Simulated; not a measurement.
## ScB (built on the sites of a database entry of LaIn): phonon inputs changed

Wanted: the effect of changed and faulty phonon settings on ScB (built on the sites of a database entry of LaIn).

Calculated with an electronic-structure code; DFT PBEsol, scalar-relativistic, plane waves, PAW.

The structure was built from a prototype and need not be the compound's stable phase.

### Step 1. Starting point

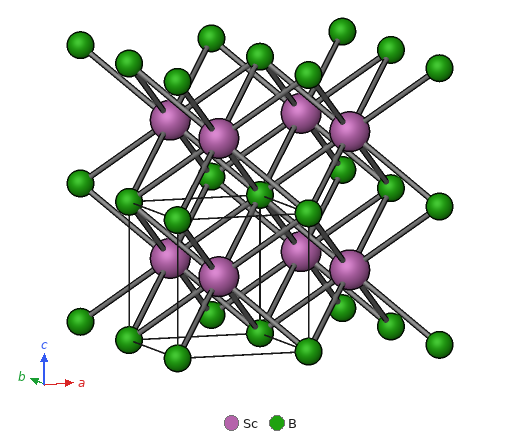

Start, viewed slightly off an axis; scandium purple, boron green. 2×2×2 cells are drawn. Some periodic images of atoms are drawn too.

### Step 2. Linear response at the zone centre

The cell comes from relaxations at this level that are not shown. The zone centre comes first: it holds the modes that light can see, as far as symmetry allows. No field response is asked, since the mesh shows no gap.

The input, input.yaml:

```yaml
crystal:
  lattice:
    - [2.9344102487, 0.0, 0.0]
    - [0.0, 2.9344102487, 0.0]
    - [0.0, 0.0, 2.9344102487]
  atoms:
    - { symbol: Sc, position: [0.5, 0.5, 0.5] }
    - { symbol: B, position: [0.0, 0.0, 0.0] }
kpoints:
  mp_grid: { grid: [12, 12, 12] }
hamiltonian:
  xc: pbesol
scf:
  occupations: { method: methfessel_paxton, width: 0.15 }
output:
  eigenvalues: true
phonons:
  method: dfpt
```

Started as:

```
$ dft run input.yaml --threads 4 --pin off --max-ram 7168MiB --backend cpu --events-out ev --progress --plain --runs-dir out
```

Numbers of over 12 decimals in the logs are rounded to 6 here.

Output:

```text
Engine: dft, aarch64-unknown-linux-gnu
Pseudopotentials: kind: paw
Pseudopotential: Sc, paw, valence charge 11, recommended cutoff 420 eV (normal), Sc.paw
Pseudopotential: B, paw, valence charge 3, recommended cutoff 420 eV (normal), B.paw
Functional definition: PBEsol
  exchange = pbesol_x
  correlation = pbesol_c
Crystal: 2 atoms, lattice volume = 25.268 Å³
Basis set: ecut = 420 eV, 485 PW (Γ), exchange–correlation on 40×40×40 points (8 copies of the dense FFT grid, shifted against one another)
Bands: 11, of which v1, the nominal top of the filled ones, is band 7 counted from 1 (6 counted from 0)
Symmetry: 48 space group operations
k-points: 196 of 1728 (irreducible under 8 space group operations, time reversal used)
Non-local potential: Sc, projectors of the file, l = 0: 3, l = 1: 2, l = 2: 3, l = 3: 1
Non-local potential: B, projectors of the file, l = 0: 2, l = 1: 2, l = 2: 1
PAW form: soft (Blöchl's): semilocal exchange-correlation on the pseudo side does not see the compensation charge
PAW frozen core: Sc, regenerated for the run's functional, and the local potential with it (the file was generated under x = pbe(κ = 0.804, μ = 0.219515), c = pbe(β = 0.066725))
PAW frozen core: B, regenerated for the run's functional, and the local potential with it (the file was generated under x = pbe(κ = 0.804, μ = 0.219515), c = pbe(β = 0.066725))
PAW one-centre angular grid: Sc, 590 points (default); XC on 64 Gauss nodes
PAW one-centre angular grid: B, 110 points (default); XC on 64 Gauss nodes
Initial density: superposition of atomic densities (neutral atoms: chi_scale 0, normalization atom), corrected by the library's trained network
Initial wavefunctions: pseudopotential atomic-orbital guess
Functional: x = pbesol(κ = 0.804, μ = 0.123457), c = pbesol(β = 0.046)
SCF iter   1: F=—  HF=-2264.117174 eV  |F-HF|=—  |Δ(HF+E_count)|=         —  Δρ=1.22e-2  dr2=6.86e-2  ethr=1.77e-3  ⟨swp⟩=3.9  Hψ=10571  notcnv=0
preconditioner: auto → none  [metal: Δε(μ)=0.073 eV  Ē_g=6.296 eV  σ=0.150 eV  W_gap=0.40  n_scr=6 (ndim 8)  ℏωp=18.1 eV  f_vac=0.000  D(μ)=0.50/eV (n_scr^D=0)  sad-step TF]
SCF iter   2: F=—  HF=-2264.107788 eV  |F-HF|=—  |Δ(HF+E_count)|=   9.39e-3  S|Δr|=    0.00e0  Δρ=7.94e-3  dr2=3.01e-2  ethr=4.90e-4  ⟨swp⟩=1.0  Hψ=3724  notcnv=0
SCF iter   3: F=—  HF=-2264.100507 eV  |F-HF|=—  |Δ(HF+E_count)|=   7.28e-3  S|Δr|=    0.00e0  Δρ=5.76e-4  dr2=2.53e-5  ethr=2.15e-4  ⟨swp⟩=2.0  Hψ=2919  notcnv=0
SCF iter   4: F=—  HF=-2264.100506 eV  |F-HF|=—  |Δ(HF+E_count)|=   1.69e-6  S|Δr|=    0.00e0  Δρ=1.05e-4  dr2=1.45e-6  ethr=1.80e-7  ⟨swp⟩=2.2  Hψ=3452  notcnv=0
SCF iter   5: F=—  HF=-2264.100505 eV  |F-HF|=—  |Δ(HF+E_count)|=   1.20e-6  S|Δr|=    0.00e0  Δρ=1.29e-5  dr2=4.63e-8  ethr=1.03e-8  ⟨swp⟩=2.1  Hψ=3383  notcnv=0
SCF iter   6: F=—  HF=-2264.100505 eV  |F-HF|=—  |Δ(HF+E_count)|=   7.57e-9  S|Δr|=    0.00e0  Δρ=1.11e-6  dr2=6.48e-11  ethr=3.30e-10  ⟨swp⟩=2.0  Hψ=2674  notcnv=0
SCF iter   7: F=-2264.100505 eV  HF=-2264.100505 eV  |F-HF|=4.55e-13  |Δ(HF+E_count)|=  7.05e-11  S|Δr|=    0.00e0  Δρ=5.72e-8  dr2=1.09e-12  ethr=1.00e-12  ⟨swp⟩=4.9  Hψ=7393  notcnv=0
the search or the solves at the SCF's close seem to have found levels that the self-consistency loop had missed (the run counts 2). By its estimate they hold under 1e-12 electrons; where the run keeps them, the occupations were computed again with them
SCF 1 converged in 7 iterations: F = -2264.100505 eV  dr2 = 1.09e-12
  greatest PAW one-centre occupation: 0.998 electrons in one spin orbital (limit 2), on the Sc atom at site 0 (counted from 0), in its partial waves of l = 0
DFPT response loops at Γ: preconditioner auto → Kerker (q_TF=auto, 2.473 Å⁻¹) (partly filled bands, converged f_vac=0.000); β = 1.00, the filter's whole step (`scf.mixing.beta` (0.50) is not read by the response loops under this deck's `scf.mixing.preconditioner`; to damp them name `kerker` or `kerker_dos`, under which they read `scf.mixing.beta`, and type it under 1.00, their step now; both keys bind the ground state too); Broyden in place of MSR1
SCF converged after 7 iterations
Stability not checked: this state was not tested for a lower state beside it, because cold or Methfessel-Paxton smearing, or corrected tetrahedra, fill the levels in a way that the test cannot read (fill_not_monotonic; see scf.lower_state_search)
Free energy (F): -2264.100505 eV
Harris-Foulkes:  -2264.100505 eV  (|F-HF|=4.55e-13)
Internal energy: -2264.099862 eV  (E = F + TS)
E sigma→0 (E₀):  -2264.100344 eV
Entropy (-TS):   -0.000643 eV (-0.321 meV/atom)
Fermi energy:    12.227878 eV
--- Per-component energies (eV) ---
  E_band       = -112.986621
  E_kinetic    = 308.280224
  E_local      = -749.697185  (includes V_loc(G=0)·N_el)
  E_nonlocal   = 96.185235
  E_hartree    = 259.195503
  E_xc         = -135.804577
  E_vxc        = -167.378051  (∫ρ·V_xc dr)
  E_paw        = -1007.538763  (= ΣΔE_a)
  E_vpaw       = -118.767843  (= ΣTr[D̂ρ^β])
  E_aug_tail   = 0.000007  (compensation charges beyond the density's cutoff)
  E_ewald      = -1034.864041
  E_core_change = 0.143736  (= ΣΔE_core)
  E_smearing   = -0.000643  (= −TS)
  E_closure    = 0.000000  (closes the sum)
  Σ components = -2264.100505   (vs F -2264.100505, Δ=0.00e0)
--- Band table (eV; the first three rows and the last of 196) ---
  k-point 0: bands = [... 3 lower, -14.9499, 2.4497, 11.6965, 11.6965, 15.0853, 15.0853, 15.0853, 16.4936]
  k-point 1: bands = [... 3 lower, -14.9456, 2.5764, 11.5550, 11.7513, 14.7199, 14.7199, 15.0492, 16.5097]
  k-point 2: bands = [... 3 lower, -14.9338, 2.9453, 11.0291, 11.9066, 14.0936, 14.0936, 15.1777, 16.5539]
  k-point 195: bands = [... 3 lower, -15.3872, 8.4248, 8.4248, 8.4248, 9.9353, 17.8500, 17.8500, 19.4980]
--- Phonons (Γ-DFPT): 2 representative perturbations + reference, on 196 of 1728 k-points (Σ response iterations 6) ---
  k mesh reduced under 8 symmetry operations, with k and −k counted as one. Each operation leaves every solved perturbation unchanged. A smaller set is not used because it would not reduce the number of displacements times k-points to solve
  ASR residual: 1.495e-5 → 0.000e0 eV/Å²; symmetrization residual: 3.143e-8 eV/Å²
  ASR residual per site (eV/Å²): 3.26e-6 1.50e-5
  Γ frequencies (cm⁻¹): 0.00 0.00 0.00 349.39 349.39 349.39
  non-analytic LO–TO correction: not included (Born effective charges unavailable; polar crystals: no LO–TO splitting at Γ)
```

The job ended after 3.1 s (4 threads of Arm Neoverse V2, shared host; peak memory 0.47 GiB; 11 s of CPU time).

Numbers from this step:

```yaml
volume_per_atom: 12.63 Å³
gap_on_the_k_mesh: 0 eV
sum_rule_residual_before_enforcement: 1.50e-5 eV/Å²
point_group: m-3m
highest_optical_mode_at_the_zone_centre_no_lo_to_term: 349.4 cm⁻¹
lowest_optical_zone_centre_mode: 349.4 cm⁻¹
```

Patterns of degenerate modes are one choice out of their space. Modes at Γ, with each element's share of the kinetic energy:

| mode | frequency (cm⁻¹) | symmetry | Sc % | B % |
| --- | --- | --- | --- | --- |
| 1 | 0.0 | acoustic | 81 | 19 |
| 2 | 0.0 | acoustic | 81 | 19 |
| 3 | 0.0 | acoustic | 81 | 19 |
| 4 | 349.4 | T1u | 19 | 81 |
| 5 | 349.4 | T1u | 19 | 81 |
| 6 | 349.4 | T1u | 19 | 81 |

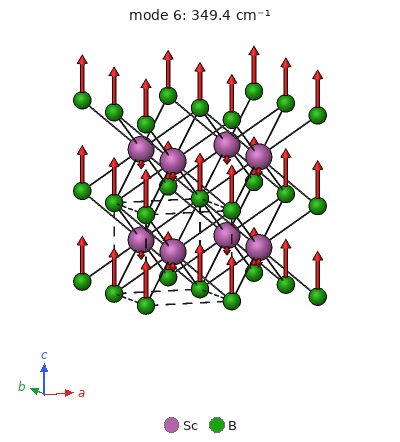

Displacement patterns of mode 6 at Γ; arrows are exaggerated. 2×2×2 cells are drawn. Some periodic images of atoms are drawn too.

Before it was imposed, the acoustic sum rule was missed by 1.5e-5 eV/Å². Small misses are needed for a sound result but don't prove that mesh and cutoff are converged. The lowest optical mode is real, 349 cm⁻¹.

### Step 3. Phonons on a q mesh

Stability and thermal properties need the whole zone. Linear response on a 4×4×4 q mesh gives force constants as far as a supercell of that size would.

input.yaml, as its differences from that of step 2:

```diff
@@ -18 +18,8 @@
   method: dfpt
+  qmesh: [4, 4, 4]
+  temperatures: { t_max: 1000, t_step: 50 }
+  qpath:
+    path:
+      - [[0.0, 0.0, 0.0], [0.0, 0.5, 0.0], [0.5, 0.5, 0.0], [0.0, 0.0, 0.0], [0.5, 0.5, 0.5], [0.0, 0.5, 0.0]]
+      - [[0.5, 0.5, 0.5], [0.5, 0.5, 0.0]]
+    npoints: 10
```

Output:

```text
[...]
Crystal: 2 atoms, lattice volume = 25.268 Å³
Basis set: ecut = 420 eV, 485 PW (Γ), exchange–correlation on 40×40×40 points (8 copies of the dense FFT grid, shifted against one another)
Bands: 11, of which v1, the nominal top of the filled ones, is band 7 counted from 1 (6 counted from 0)
Symmetry: 48 space group operations
k-points: 84 of 1728
[...]
SCF iter   1: F=—  HF=-2264.117174 eV  |F-HF|=—  |Δ(HF+E_count)|=         —  Δρ=1.22e-2  dr2=6.86e-2  ethr=1.77e-3  ⟨swp⟩=3.9  Hψ=4521  notcnv=0
[...]
SCF iter   7: F=-2264.100505 eV  HF=-2264.100505 eV  |F-HF|=4.55e-13  |Δ(HF+E_count)|=  6.28e-11  S|Δr|=    0.00e0  Δρ=5.95e-8  dr2=1.13e-12  ethr=1.00e-12  ⟨swp⟩=4.9  Hψ=3188  notcnv=0
[...]
SCF 1 converged in 7 iterations: F = -2264.100505 eV  dr2 = 1.13e-12
[...]
iter 1 solved again at ethr=1.77e-8 eV; its pass at ethr=3.10e-3 eV (dr2=2.48e-6 eV) is discarded
SCF iter   1: F=—  HF=-2264.100508 eV  |F-HF|=—  |Δ(HF+E_count)|=         —  Δρ=3.81e-7  dr2=1.55e-11  ethr=1.77e-8  ⟨swp⟩=2.9  Hψ=6810  notcnv=0
eigensolver tolerance schedule: the retry pair's looser diagonalisation over-reported the residual by 160148.88 of it (diagonalisation noise at 10.58 of the residual, at the tolerance the schedule requests for it); recorded, not acted on — ethr = c·dr2/N_el stays at c = 1.0e-1
[...]
SCF iter   2: F=—  HF=-2264.100505 eV  |F-HF|=—  |Δ(HF+E_count)|=   3.05e-6  S|Δr|=    0.00e0  Δρ=2.69e-7  dr2=8.34e-12  ethr=1.00e-12  ⟨swp⟩=1.4  Hψ=2931  notcnv=0
SCF iter   3: F=-2264.100505 eV  HF=-2264.100505 eV  |F-HF|=1.82e-12  |Δ(HF+E_count)|=  4.09e-12  S|Δr|=    0.00e0  Δρ=1.55e-7  dr2=2.47e-12  ethr=1.00e-12  ⟨swp⟩=1.0  Hψ=2184  notcnv=0
SCF 2 converged in 3 iterations: F = -2264.100505 eV  dr2 = 2.47e-12
phonons: the bands overlap, so this run is a metal and interpolates without the dipole-dipole term. If the crystal is really an insulator or semiconductor, its LO-TO splitting is missing
NSCF: frozen V_eff on 84 k-points
[...]
DFPT response loops at q = (0, 0, 0) (fractional): preconditioner auto → Kerker (q_TF=auto, 2.473 Å⁻¹) (partly filled bands, converged f_vac=0.000); β = 1.00, the filter's whole step (`scf.mixing.beta` (0.50) is not read by the response loops under this deck's `scf.mixing.preconditioner`; to damp them name `kerker` or `kerker_dos`, under which they read `scf.mixing.beta`, and type it under 1.00, their step now; both keys bind the ground state too); Broyden in place of MSR1
[...]
SCF converged after 7 iterations
[...]
Free energy (F): -2264.100505 eV
[...]
Internal energy: -2264.099862 eV  (E = F + TS)
E sigma→0 (E₀):  -2264.100344 eV
Entropy (-TS):   -0.000643 eV (-0.321 meV/atom)
Fermi energy:    12.227879 eV
[...]
--- Band table (eV; the first three rows and the last of 84) ---
  k-point 0: bands = [... 3 lower, -14.9499, 2.4497, 11.6965, 11.6965, 15.0853, 15.0853, 15.0853, 16.4936]
  k-point 1: bands = [... 3 lower, -14.9456, 2.5764, 11.5550, 11.7513, 14.7199, 14.7199, 15.0492, 16.5097]
  k-point 2: bands = [... 3 lower, -14.9338, 2.9453, 11.0291, 11.9066, 14.0936, 14.0936, 15.1777, 16.5539]
  k-point 83: bands = [... 3 lower, -15.3872, 8.4248, 8.4248, 8.4248, 9.9353, 17.8500, 17.8500, 19.4980]
--- Phonons (Γ-DFPT): 2 representative perturbations + reference (Σ response iterations 6) ---
  ASR residual: 1.618e-5 → 0.000e0 eV/Å²; symmetrization residual: 3.760e-7 eV/Å²
  ASR residual per site (eV/Å²): 1.99e-6 1.62e-5
  Γ frequencies (cm⁻¹): 0.00 0.00 0.00 349.39 349.39 349.39
--- Phonons (arbitrary-q DFPT): 10 irreducible q on the 4×4×4 mesh ---
  q = [0.0000, 0.0000, 0.0000] (star 1, of the zone-centre solve; hermiticity 1.92e-7, symmetrization 1.24e-12): -0.00 -0.00 0.00 349.39 349.39 349.39
  q = [0.0000, 0.0000, 0.2500] (star 6, 4 solved perturbations in 1848 linear systems a pass and spin channel, the states on 588 of 1728 k-point pairs; hermiticity 7.55e-8, symmetrization 1.20e-13): 126.00 126.00 200.09 341.71 341.71 418.64
[...]
q = [0.0000, 0.2500, -0.5000] (star 12, 6 solved perturbations on 588 of 1728 k-point pairs; hermiticity 4.80e-8, symmetrization 1.69e-8): 125.55 163.15 225.79 358.09 454.82 481.37
[...]
sum rule: each row above includes the acoustic sum rule's correction from the zone centre's row sums; it moved no ω² by more than (0.64 cm⁻¹)²
  mesh force constants: q→R imaginary residual 3.49e-18; ASR residual 1.618e-5 → 0.000e0 eV/Å²; symmetrization residual 5.329e-15 eV/Å²
  interpolated dispersion: 62 rows × 6 modes
  density of states and harmonic sums: on the 24×24×24 q-mesh, interpolated from the force constants of a 4×4×4 supercell (no non-analytic term)
  largest difference from the sums on the solved wave vectors: F 9.70e-3 eV, S 1.37e-5 and C_V 4.02e-6 eV/K
  zero-point energy: 0.111906 eV/cell   skipped modes (ω ≤ 0): 3   left out of the sums: 3.62e-5 of the cell's modes: C_V's classical limit lies that fraction below 3 k_B per atom; for a crystal, a wire or a layer, F and S can be off by more, and a phonons.interpolated_qmesh denser along its periods is the remedy for the sampling
```

It took 81 s on 4 threads; peak memory 0.99 GiB; 5.2 min of CPU time.

This step gave:

```
sum-rule residual before enforcement                    : 1.62e-5 eV/Å²
lowest frequency on the path                            : 0 cm⁻¹
highest frequency on the path or at a solved wavevector : 515.7 cm⁻¹
mean frequency                                          : 300.9 cm⁻¹
Debye temperature (second moment)                       : 614 K
logarithmic mean frequency                              : 264.7 cm⁻¹
lowest mode on the q mesh (acoustic modes at Γ apart)   : 80.15 cm⁻¹
zero-point energy per atom                              : 55.95 meV
heat capacity at 300 K                                  : 20.60 J/(mol atoms K)
vibrational entropy at 300 K                            : 21.37 J/(mol atoms K)
```

Frequencies (cm⁻¹) solved at each irreducible wavevector; negative means imaginary. Frequencies by wavevector, by row:

| q in reciprocal lattice units | star | mode 1 | mode 2 | mode 3 | mode 4 | mode 5 | mode 6 |
| --- | --- | --- | --- | --- | --- | --- | --- |
| 0 0 0 | 1 | 0 | 0 | 0 | 349.4 | 349.4 | 349.4 |
| 0 0 0.25 | 6 | 126 | 126 | 200.1 | 341.7 | 341.7 | 418.6 |
| 0 0 -0.5 | 3 | 169 | 169 | 339.9 | 341.1 | 341.1 | 444 |
| 0 0.25 0.25 | 12 | 90.5 | 131 | 253.8 | 349.3 | 420.6 | 435.8 |
| 0 0.25 -0.5 | 12 | 125.5 | 163.2 | 225.8 | 358.1 | 454.8 | 481.4 |
| 0 -0.5 -0.5 | 3 | 80.2 | 138 | 138 | 382.2 | 515.7 | 515.7 |
| 0.25 0.25 0.25 | 8 | 167.8 | 167.8 | 201.9 | 407.1 | 407.1 | 471.7 |
| 0.25 0.25 -0.5 | 12 | 100.1 | 242.1 | 242.1 | 347.5 | 483 | 495.1 |
| 0.25 -0.5 -0.5 | 6 | 222.3 | 222.3 | 230.9 | 414.2 | 498.2 | 498.2 |
| -0.5 -0.5 -0.5 | 1 | 303.3 | 303.3 | 303.3 | 481 | 481 | 481 |

Symmetry leaves 10 wavevectors to solve. The lowest mode among them, the acoustic zeros apart, lies at q = (0, -0.5, -0.5) and is real, 80.2 cm⁻¹.

(Part 1 of 2 ends here.)

[Logs are printed without paths, hosts, clocks, repeated set-up lines and the standing remarks that a program may print on its own settings, such as how far it seeks lower states.]

[Hosts, paths, dates, database ids (printed as entryN), source tags and the programs' standing remarks are cut or masked in the printed files.]
